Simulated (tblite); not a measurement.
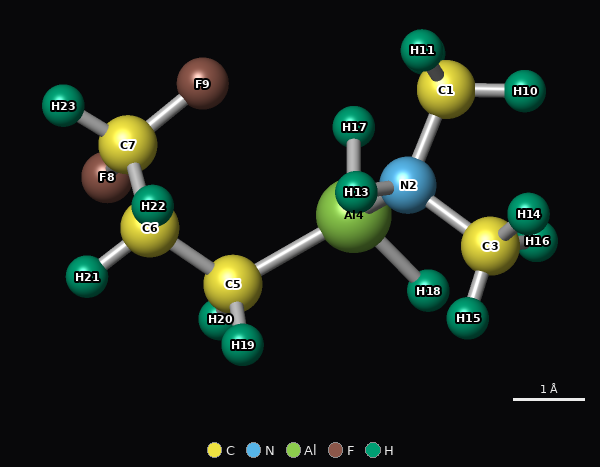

**Figure 1.** The starting structure (ball-and-stick view, seen at a tilt; atoms are numbered from 1 in the order of the input). Sticks mark near contacts.

## Geometry relaxation, with input and output: C5H14AlF2N (part 1 of 4)

C5H14AlF2N, computed with GFN2-xTB geometry optimisation, gas phase (tblite 0.8.0).

It belongs to a series of runs on one base structure; here: H on C replaced by CHF2.

The input
```
{"job": {"kind": "relax", "xc": "GFN2-xTB", "basis": "xTB"}, "charge": 0, "multiplicity": 1}
C      2.051100     1.365400    -0.301800
N      1.518200     0.195900     0.387100
C      2.679000    -0.714400     0.533800
Al     0.146500    -0.580200    -0.709400
C     -1.412200    -1.182700     0.338700
C     -2.289100    -0.107600     0.891600
C     -2.870900     0.787900    -0.177100
F     -3.644600     0.028700    -1.050700
F     -1.909800     1.395800    -0.946100
H      3.085900     1.176300    -0.650600
H      2.099400     2.205100     0.433900
H      1.427900     1.625300    -1.176600
H      1.137500     0.444200     1.353000
H      3.523200    -0.119700     0.956900
H      2.429800    -1.558300     1.182900
H      2.956800    -1.002000    -0.477000
H     -0.171200     0.312700    -1.966100
H      0.834900    -1.938000    -1.281200
H     -1.050400    -1.805200     1.196600
H     -1.982200    -1.905400    -0.304400
H     -3.175500    -0.645400     1.336600
H     -1.833600     0.488500     1.712500
H     -3.555400     1.560100     0.273000
```

The first line tells a small driver script what to run in tblite; the rest is the geometry in Å.

Run on 1 CPU thread, shared host.

Launched with:
```bash
OMP_NUM_THREADS=1 python <driver script> task.json out
```

Output
```
step      E/eV     max force
  0    -850.98032    2.943
  1    -851.31208    2.102
  2    -851.50582    0.994
  3    -851.60684    0.645
  4    -851.67434    0.654
  5    -851.71573    0.529
  6    -851.75032    0.362
  7    -851.77610    0.375
  8    -851.79811    0.324
  9    -851.81440    0.325
 10    -851.82851    0.310
 11    -851.84126    0.297
 12    -851.85130    0.294
 13    -851.85818    0.231
 14    -851.86335    0.185
 15    -851.86760    0.136
 16    -851.87138    0.158
 17    -851.87468    0.129
 18    -851.87754    0.148
 19    -851.88097    0.177
 20    -851.88648    0.306
 21    -851.89470    0.366
 22    -851.90358    0.272
 23    -851.91115    0.198
 24    -851.91802    0.161
 25    -851.92356    0.237
 26    -851.92874    0.213
 27    -851.93297    0.123
 28    -851.93666    0.135
 29    -851.94084    0.188
 30    -851.94659    0.271
 31    -851.95356    0.276
 32    -851.95994    0.177
 33    -851.96480    0.191
 34    -851.96883    0.180
 35    -851.97294    0.213
 36    -851.97832    0.275
 37    -851.98445    0.177
 38    -851.99087    0.168
 39    -851.99502    0.153
 40    -852.00177    0.174
 41    -852.00696    0.147
 42    -852.01107    0.147
 43    -852.01220    0.239
 44    -852.01632    0.111
 45    -852.01892    0.115
 46    -852.02414    0.104
 47    -852.02769    0.113
 48    -852.03073    0.113
 49    -852.03268    0.114
 50    -852.03485    0.091
 51    -852.03667    0.099
 52    -852.03906    0.100
 53    -852.04097    0.110
 54    -852.04278    0.102
 55    -852.04460    0.085
 56    -852.04646    0.094
 57    -852.04812    0.103
 58    -852.04967    0.128
 59    -852.05141    0.124
 60    -852.05342    0.146
 61    -852.05536    0.101
 62    -852.05698    0.066
 63    -852.05820    0.082
 64    -852.05942    0.087
 65    -852.06165    0.132
 66    -852.06425    0.133
 67    -852.06690    0.126
 68    -852.06937    0.116
 69    -852.07191    0.098
 70    -852.07464    0.129
 71    -852.07744    0.099
 72    -852.07970    0.115
 73    -852.08095    0.092
 74    -852.08245    0.099
 75    -852.08391    0.076
 76    -852.08621    0.080
 77    -852.08795    0.095
 78    -852.08994    0.125
 79    -852.09193    0.128
 80    -852.09472    0.110
 81    -852.09751    0.141
 82    -852.09967    0.110
 83    -852.10081    0.092
 84    -852.10160    0.078
 85    -852.10229    0.071
 86    -852.10321    0.073
 87    -852.10377    0.052
 88    -852.10420    0.055
 89    -852.10460    0.052
 90    -852.10516    0.056
 91    -852.10585    0.058
 92    -852.10659    0.064
 93    -852.10727    0.073
 94    -852.10802    0.077
 95    -852.10901    0.095
 96    -852.11018    0.093
 97    -852.11120    0.069
 98    -852.11186    0.055
 99    -852.11235    0.046
100    -852.11285    0.052
101    -852.11338    0.049
102    -852.11383    0.043
103    -852.11418    0.041
104    -852.11453    0.042
105    -852.11493    0.041
106    -852.11537    0.045
107    -852.11583    0.045
108    -852.11628    0.044
109    -852.11670    0.042
110    -852.11709    0.054
111    -852.11752    0.056
112    -852.11801    0.058
113    -852.11851    0.064
114    -852.11895    0.063
115    -852.11936    0.048
116    -852.11976    0.056
117    -852.12013    0.043
118    -852.12040    0.038
119    -852.12061    0.034
120    -852.12083    0.036
121    -852.12109    0.037
122    -852.12133    0.030
123    -852.12153    0.030
124    -852.12172    0.033
125    -852.12200    0.047
126    -852.12236    0.045
127    -852.12268    0.034
128    -852.12287    0.024
129    -852.12300    0.029
130    -852.12314    0.035
131    -852.12332    0.034
132    -852.12353    0.030
133    -852.12375    0.034
134    -852.12398    0.043
135    -852.12428    0.045
136    -852.12467    0.048
137    -852.12512    0.058
138    -852.12555    0.047
139    -852.12592    0.059
140    -852.12618    0.043
141    -852.12644    0.043
142    -852.12674    0.036
143    -852.12706    0.053
144    -852.12753    0.063
145    -852.12804    0.050
146    -852.12848    0.044
147    -852.12878    0.033
148    -852.12903    0.042
149    -852.12935    0.048
150    -852.12993    0.064
151    -852.13064    0.079
152    -852.13150    0.074
153    -852.13235    0.070
154    -852.13155    0.155
155    -852.13344    0.067
156    -852.13390    0.064
157    -852.13548    0.088
158    -852.13624    0.058
159    -852.13735    0.055
160    -852.13894    0.074
161    -852.13973    0.071
162    -852.14063    0.069
163    -852.14139    0.062
164    -852.14192    0.096
165    -852.14270    0.103
166    -852.14346    0.054
167    -852.14417    0.058
168    -852.14474    0.064
169    -852.14536    0.063
170    -852.14609    0.052
171    -852.14682    0.068
172    -852.14743    0.074
173    -852.14816    0.086
174    -852.14895    0.057
175    -852.15023    0.072
176    -852.15120    0.102
177    -852.15259    0.096
178    -852.15381    0.076
179    -852.15455    0.060
180    -852.15508    0.046
181    -852.15546    0.043
182    -852.15597    0.044
183    -852.15636    0.059
184    -852.15692    0.063
185    -852.15738    0.045
186    -852.15783    0.045
187    -852.15825    0.054
188    -852.15874    0.055
189    -852.15933    0.054
190    -852.15992    0.048
191    -852.16039    0.042
192    -852.16076    0.039
193    -852.16105    0.040
194    -852.16131    0.039
195    -852.16154    0.032
196    -852.16172    0.019
197    -852.16188    0.025
198    -852.16200    0.022
199    -852.16213    0.020
200    -852.16225    0.020
201    -852.16237    0.018
202    -852.16247    0.017
203    -852.16257    0.019
204    -852.16269    0.024
205    -852.16282    0.030
206    -852.16297    0.033
207    -852.16314    0.036
208    -852.16333    0.032
209    -852.16356    0.033
210    -852.16383    0.033
211    -852.16411    0.027
212    -852.16434    0.024
213    -852.16453    0.030
214    -852.16471    0.034
215    -852.16492    0.034
216    -852.16513    0.028
217    -852.16526    0.016
218    -852.16533    0.020
219    -852.16538    0.020
220    -852.16543    0.020
221    -852.16549    0.018
222    -852.16555    0.018
223    -852.16559    0.018
224    -852.16564    0.018
225    -852.16570    0.022
226    -852.16577    0.024
227    -852.16585    0.021
228    -852.16593    0.020
229    -852.16603    0.021
230    -852.16614    0.022
231    -852.16626    0.024
232    -852.16638    0.022
233    -852.16648    0.028
234    -852.16657    0.019
235    -852.16665    0.017
236    -852.16673    0.016
237    -852.16678    0.024
238    -852.16683    0.016
239    -852.16687    0.013
240    -852.16691    0.011
241    -852.16693    0.009
```

Trajectory as extended XYZ (Å, eV, eV/Å), 36 of the 242 frames kept, from step=0 to step=241
```
23
Properties=species:S:1:pos:R:3:forces:R:3 step=0 energy=-850.98032
C     2.0511    1.3654   -0.3018    0.2450   1.3400   0.4790
N     1.5182    0.1959    0.3871    0.9010  -0.0210   1.4560
C     2.6790   -0.7144    0.5338   -0.0360   0.7450   0.6680
Al    0.1465   -0.5802   -0.7094   -0.6890  -1.3030  -2.5470
C    -1.4122   -1.1827    0.3387    1.0940  -0.8960   0.1590
C    -2.2891   -0.1076    0.8916   -1.7520  -0.4950   1.1560
C    -2.8709    0.7879   -0.1771   -0.5480  -0.0960  -0.4490
F    -3.6446    0.0287   -1.0507    0.6390   0.7440   0.6230
F    -1.9098    1.3958   -0.9461   -0.8590  -0.1110   0.7950
H     3.0859    1.1763   -0.6506   -0.6860   0.1960   0.0140
H     2.0994    2.2051    0.4339   -0.0270  -0.2150  -0.7970
H     1.4279    1.6253   -1.1766    0.1070  -0.0480   0.4000
H     1.1375    0.4442    1.3530    0.7270  -0.2210  -1.3160
H     3.5232   -0.1197    0.9569   -0.3770  -0.6310   0.0730
H     2.4298   -1.5583    1.1829    0.1190   0.0140  -0.3510
H     2.9568   -1.0020   -0.4770   -0.1090  -0.4850   0.1670
H    -0.1712    0.3127   -1.9661    0.5790   0.0250   0.1230
H     0.8349   -1.9380   -1.2812    0.0880   0.3260   0.3640
H    -1.0504   -1.8052    1.1966   -0.3580   0.1000  -0.2490
H    -1.9822   -1.9054   -0.3044    0.2860   0.6910   0.4870
H    -3.1755   -0.6454    1.3366    0.2740   0.7830  -0.0360
H    -1.8336    0.4885    1.7125   -0.0990  -0.1930  -0.6550
H    -3.5554    1.5601    0.2730    0.4790  -0.2480  -0.5640
23
Properties=species:S:1:pos:R:3:forces:R:3 step=7 energy=-851.77610
C     2.0502    1.4275   -0.2774    0.0050   0.0890  -0.0810
N     1.5622    0.2010    0.3689    0.3220   0.1220   0.1480
C     2.6936   -0.7086    0.5616   -0.0350  -0.0400   0.0150
Al    0.0860   -0.7017   -0.9234    0.2800   0.1300   0.0810
C    -1.3779   -1.1789    0.3779   -0.1110  -0.0820  -0.0550
C    -2.3589   -0.1455    0.9319   -0.1660   0.1240   0.0910
C    -2.9140    0.7650   -0.1508   -0.0650   0.0330  -0.0180
F    -3.6378    0.0572   -1.0584    0.1170   0.1400   0.0730
F    -1.9289    1.3920   -0.8469    0.0320  -0.1540   0.1210
H     3.0478    1.2362   -0.6752   -0.0760   0.1760  -0.0380
H     2.0949    2.2929    0.3940   -0.0430  -0.2350  -0.0720
H     1.3974    1.6506   -1.1219   -0.0830   0.1360   0.0190
H     1.1934    0.4451    1.2888   -0.0730  -0.0760  -0.1400
H     3.5533   -0.1978    1.0227   -0.1980  -0.1620  -0.0550
H     2.4178   -1.5710    1.1656   -0.1430   0.0640   0.0390
H     2.9592   -1.0784   -0.4269    0.1750  -0.0460   0.0340
H    -0.0670    0.3617   -2.0495    0.1690  -0.1680  -0.0910
H     0.9034   -1.9863   -1.2816   -0.0680  -0.0010  -0.0880
H    -1.0648   -1.8302    1.2125    0.0170   0.1260  -0.0650
H    -1.9620   -1.8569   -0.2659   -0.0710  -0.1060  -0.0240
H    -3.2381   -0.6070    1.4064    0.1630   0.0270   0.0290
H    -1.8525    0.4891    1.6605   -0.0860   0.0630   0.0910
H    -3.5620    1.5710    0.2431   -0.0620  -0.1600  -0.0130
23
Properties=species:S:1:pos:R:3:forces:R:3 step=14 energy=-851.86335
C     2.0460    1.4567   -0.2959   -0.0010   0.0380   0.0100
N     1.5987    0.2081    0.3341    0.0190  -0.0040  -0.0160
C     2.6959   -0.7298    0.5652   -0.0150   0.0270   0.0110
Al    0.1313   -0.7010   -0.9339   -0.1620   0.0210   0.0860
C    -1.3917   -1.1621    0.3595   -0.0380  -0.0150   0.0910
C    -2.3783   -0.1452    0.9549   -0.0750   0.0750   0.0130
C    -2.9282    0.7594   -0.1272   -0.0160   0.0430  -0.1020
F    -3.6199    0.0773   -1.0710    0.0350  -0.0680   0.0110
F    -1.8982    1.3629   -0.7799    0.0230   0.0710   0.0020
H     3.0355    1.3219   -0.7308   -0.0510  -0.0100  -0.0310
H     2.0840    2.2920    0.4049    0.0310  -0.0590   0.0390
H     1.3513    1.7041   -1.1024   -0.0070   0.0310   0.0250
H     1.1839    0.4309    1.2388   -0.0200  -0.0140  -0.1030
H     3.5510   -0.2602    1.0626   -0.0700   0.0230   0.0420
H     2.3407   -1.5628    1.1706   -0.0300   0.0060  -0.0440
H     3.0176   -1.1268   -0.3966    0.0000  -0.0010   0.0080
H     0.0426    0.3077   -2.1093    0.0350   0.0050  -0.0340
H     0.8978   -2.0022   -1.3118   -0.0020  -0.0990   0.0240
H    -1.0565   -1.7921    1.1980    0.1230  -0.0140   0.0010
H    -1.9853   -1.8656   -0.2525    0.0270   0.0650  -0.0180
H    -3.2348   -0.6109    1.4585    0.0740  -0.0840  -0.0670
H    -1.8877    0.5110    1.6783    0.0620  -0.0370   0.0240
H    -3.6005    1.5537    0.2419    0.0570   0.0030   0.0280
23
Properties=species:S:1:pos:R:3:forces:R:3 step=21 energy=-851.89470
C     2.0384    1.4762   -0.3070   -0.0060   0.0260   0.0460
N     1.6036    0.2089    0.2779   -0.3210  -0.1560  -0.0810
C     2.6785   -0.7327    0.5621   -0.0340   0.0520   0.0380
Al    0.1162   -0.7146   -0.9496    0.0500   0.0260   0.0280
C    -1.3803   -1.1414    0.3770    0.1820  -0.0300  -0.1310
C    -2.3737   -0.1395    0.9747    0.0500  -0.0470  -0.0180
C    -2.9112    0.7641   -0.1165   -0.0020   0.0200  -0.0920
F    -3.5643    0.0638   -1.0731   -0.0390  -0.0370   0.0030
F    -1.8848    1.3891   -0.7558    0.1270   0.0020   0.0320
H     3.0017    1.3551   -0.7929    0.0450  -0.0450  -0.0770
H     2.1171    2.2561    0.4486    0.0880   0.0970   0.0140
H     1.3094    1.7772   -1.0637    0.0040   0.0240   0.0510
H     1.1342    0.4161    1.1571   -0.0360  -0.0120  -0.0100
H     3.4910   -0.2681    1.1225    0.0980   0.0420   0.0510
H     2.2737   -1.5597    1.1411   -0.0260  -0.0640  -0.0140
H     3.0587   -1.1389   -0.3727    0.0160   0.0620  -0.0310
H     0.1134    0.2750   -2.1436   -0.0590   0.0230  -0.0150
H     0.8427   -2.0565   -1.2726   -0.0280  -0.0780   0.0230
H    -0.9870   -1.7721    1.1949   -0.1070   0.0520  -0.0610
H    -1.9787   -1.8370   -0.2398    0.0850  -0.0620   0.0760
H    -3.2210   -0.6520    1.4444    0.0000   0.1280   0.0250
H    -1.8866    0.5046    1.7087   -0.0460  -0.0030   0.0850
H    -3.5955    1.5535    0.2344   -0.0400  -0.0180   0.0600
23
Properties=species:S:1:pos:R:3:forces:R:3 step=28 energy=-851.93666
C     2.0261    1.4888   -0.3063    0.0100   0.0280  -0.0120
N     1.5613    0.2019    0.2061   -0.0760  -0.0050   0.0480
C     2.6314   -0.7191    0.5660    0.0190   0.0170  -0.0040
Al    0.1261   -0.7393   -0.9898   -0.0170  -0.0160   0.0170
C    -1.3302   -1.1124    0.3764    0.0290  -0.0950   0.0010
C    -2.3394   -0.1321    0.9805   -0.0130  -0.0950   0.0660
C    -2.8669    0.7715   -0.1124    0.0040  -0.0090   0.0390
F    -3.4917    0.0485   -1.0734    0.0550   0.0930  -0.0470
F    -1.8339    1.4187   -0.7200   -0.0230  -0.0160  -0.0260
H     2.9370    1.3471   -0.8829    0.0090  -0.0350  -0.0430
H     2.2168    2.2082    0.4939    0.0740  -0.0340  -0.0110
H     1.2643    1.8913   -0.9770   -0.0340  -0.0020   0.0540
H     1.0210    0.3863    1.0488   -0.0480   0.0210   0.0350
H     3.3901   -0.2492    1.1979   -0.0180   0.0080   0.0610
H     2.1994   -1.5754    1.0823    0.0060   0.0140  -0.0090
H     3.1029   -1.0894   -0.3420    0.0130   0.0400  -0.0480
H     0.1483    0.2510   -2.1877   -0.0220  -0.0700  -0.0170
H     0.7499   -2.1615   -1.2027    0.0310   0.0550  -0.0880
H    -0.9235   -1.7364    1.1876    0.0310   0.0410   0.0850
H    -1.9165   -1.8421   -0.2095   -0.0200  -0.0220  -0.0390
H    -3.1976   -0.6483    1.4174   -0.0960  -0.0530   0.0350
H    -1.8977    0.4853    1.7653    0.0760   0.0800  -0.0780
H    -3.5819    1.5333    0.2374    0.0100   0.0570  -0.0170
23
Properties=species:S:1:pos:R:3:forces:R:3 step=34 energy=-851.96883
C     2.0207    1.4872   -0.2996   -0.0480   0.0370  -0.0580
N     1.5182    0.2090    0.1935    0.1000   0.0530   0.0590
C     2.5963   -0.6911    0.5758    0.0180  -0.0630   0.0090
Al    0.1158   -0.7668   -1.0059    0.0160  -0.0260  -0.0680
C    -1.3131   -1.1301    0.3908   -0.0320   0.0370   0.0380
C    -2.3349   -0.1497    0.9827    0.0300   0.0460  -0.0680
C    -2.8387    0.7726   -0.1095    0.0220   0.0070  -0.0120
F    -3.4378    0.0874   -1.1097   -0.0170  -0.0010  -0.0060
F    -1.7836    1.4205   -0.6826   -0.0020   0.0270   0.0320
H     2.8660    1.3041   -0.9634   -0.0880   0.0030  -0.0150
H     2.3443    2.1594    0.5031   -0.0160  -0.1100  -0.0170
H     1.2282    1.9618   -0.8778   -0.0170   0.0600   0.0120
H     0.9263    0.3816    1.0074    0.1250   0.0670   0.0190
H     3.3114   -0.2307    1.2689   -0.1100  -0.0130  -0.0280
H     2.1677   -1.5837    1.0282    0.0090  -0.0210   0.0030
H     3.1219   -0.9976   -0.3301   -0.0050   0.0200   0.0770
H     0.1374    0.1870   -2.2286   -0.0300   0.0090   0.0100
H     0.7288   -2.1909   -1.2374    0.0400   0.0590  -0.0280
H    -0.8822   -1.6994    1.2295   -0.0270  -0.0940  -0.0170
H    -1.8669   -1.8873   -0.1954   -0.0770  -0.0190   0.1620
H    -3.2054   -0.6453    1.4312    0.1000   0.0000  -0.0400
H    -1.8728    0.4919    1.7406   -0.0350  -0.0820  -0.0030
H    -3.5524    1.5370    0.2442    0.0420   0.0030  -0.0600
```

Run time: the GFN2-xTB geometry optimisation behind this (23 atoms in its input) needed 3.9 s of wall time on one thread of Arm Neoverse N1, with a peak memory of 0.18 GiB. The machine was shared, so the time is rough.
